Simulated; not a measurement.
# TaSiF: what a guessed cell relaxes into

Aim: relax a trial structure of TaSiF and see where it ends.

Method: DFT PBE, scalar-relativistic, plane waves, PAW.

## Step 1: The starting structure

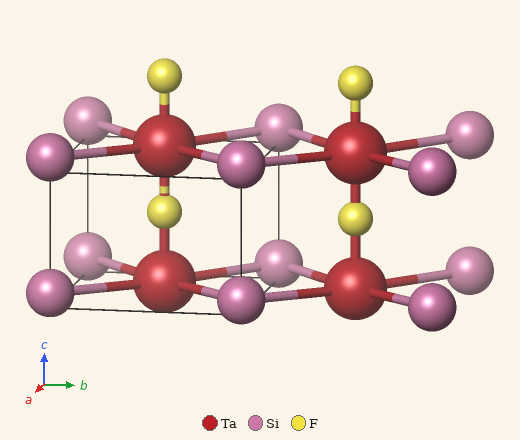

Start, viewed slightly off an axis; tantalum red, silicon pink, fluorine yellow. 1×2×2 cells are drawn. Atoms on the faces are drawn again on the opposite ones.

Structure file:

```
Ta Si F
1.0
     4.08717    0.00000    0.00000
     0.00000    4.08717    0.00000
     0.00000    0.00000    2.90257
Ta Si F
1 1 1
Direct
  0.50000 0.50000 0.08774
  0.00000 0.00000 0.11076
  0.50000 0.50000 0.60197
```

A structure generator made this guess: random cell by space group and Wyckoff sites (P4mm, No. 99). The dimensions are guesses.

## Step 2: The guess as it stands, on a coarse mesh

Input file input.yaml:

```yaml
crystal:
  lattice:
    - [4.08716853, 0.0, 0.0]
    - [0.0, 4.08716853, 0.0]
    - [0.0, 0.0, 2.90256947]
  atoms:
    - { symbol: Ta, position: [0.5, 0.5, 0.08773648] }
    - { symbol: Si, position: [0.0, 0.0, 0.11076258] }
    - { symbol: F, position: [0.5, 0.5, 0.60196513] }
basis:
  ecutwfc: 420
kpoints:
  mp_grid: { grid: [4, 4, 6] }
hamiltonian:
  xc: pbe
scf:
  occupations: { method: gaussian, width: 0.1 }
  lower_state_search: "off"
output:
  forces: true
  stress: true
  eigenvalues: true
```

Command:

```
$ dft run input.yaml --threads 1 --pin off --max-ram 2560MiB --backend cpu --events-out ev --progress --plain --runs-dir out
```

Log, cut to the lines that bear on the results:

```text
[...]
SCF converged after 8 iterations
Free energy (F): -11356.960100 eV
[...]
E sigma→0 (E₀):  -11356.955513 eV
Entropy (-TS):   -0.009172 eV (-3.057 meV/atom)
Fermi energy:    11.604568 eV
[...]
--- Forces (eV/Å), atoms counted from 1 ---
  atom   1  Ta     0.00000000     0.00000000    14.68812464
  atom   2  Si     0.00000000     0.00000000    -0.07036692
  atom   3  F     -0.00000000     0.00000000   -14.61761245
[...]
--- Stress (GPa, compression-positive) ---
      -19.307622       0.000000      -0.000000
        0.000000     -19.307622       0.000000
       -0.000000       0.000000     510.579786
  P = ⅓ Tr σ = 157.3215 GPa (1573.215 kbar)
--- Band table (eV; the first three rows and the last of 24) ---
  k-point 0: bands = ["-57.9856", "-29.5070", "-24.0349", "-24.0349", "-22.6334", "-1.8057", "-1.8057", "1.7962", "7.1646", "9.0803", "10.7880", "11.0377", "11.0377", "11.6806", "11.6806", "12.3564"]
[...]
```

It took 3.6 s on 1 thread of Arm Neoverse N1, shared host; peak memory 0.3 GiB.

The probe gives pressure 157.3 GPa, largest force 14.69 eV/Å, gap on this mesh none (metal). A guess like this is first relaxed loosely on the coarse mesh.

## Step 3: Spin check on a coarse mesh

Edit input.yaml of step 2 so:

```diff
@@ -6,3 +6,3 @@
   atoms:
-    - { symbol: Ta, position: [0.5, 0.5, 0.08773648] }
+    - { symbol: Ta, position: [0.5, 0.5, 0.08773648], spin: 1.0 }
     - { symbol: Si, position: [0.0, 0.0, 0.11076258] }
@@ -22 +22,4 @@
   eigenvalues: true
+  populations: true
+magnetization:
+  spin_polarized: true
```

Command:

```
$ dft run input.yaml --threads 1 --pin off --max-ram 2560MiB --backend cpu --events-out ev --progress --plain --runs-dir out
```

Log, cut to the lines that bear on the results:

```text
[...]
SCF converged after 16 iterations
Magnetization: 0.0000 μB (12.0000 up, 12.0000 down)
Absolute magnetization: 0.0000 μB (∫|ρ↑−ρ↓|, with the PAW one-centre terms)
Spin contamination: 0.0000 ħ² per cell (⟨S²⟩ above its minimum at these occupations)
[...]
--- Band table (eV; the first three rows and the last of 48) ---
  k-point 0 ↑: bands = ["-57.9857", "-29.5071", "-24.0350", "-24.0350", "-22.6335", "-1.8058", "-1.8058", "1.7962", "7.1645", "9.0802", "10.7879", "11.0377", "11.0377", "11.6805", "11.6805", "12.3563", "17.6297"]
[...]
--- Löwdin populations: 3 sites ---
  site symbol       q [e]    m [muB]
     0     Ta     12.3150     0.0000
     1     Si      4.6290    -0.0000
     2      F      6.8967    -0.0000
  spilling = 0.006637 (of n_electrons = 24.000000)
```

It took 14 s on 1 thread of Arm Neoverse N1, shared host; peak memory 0.32 GiB.

By site:

| atom | Löwdin electrons |
| --- | --- |
| Ta1 | 12.31 |
| Si2 | 4.63 |
| F3 | 6.90 |

The Löwdin counts miss 0.16 of the 24 electrons, which the atomic orbitals do not span, so they are no charges.

The same cell is solved with trial moments on Ta. The largest site moment that stays is 0.00 μB and the cell's total 0.00 μB. The workflow keeps spin only above 0.25 μB on a site, so the next run goes without spin.

(Continued in part 2 of 3.)
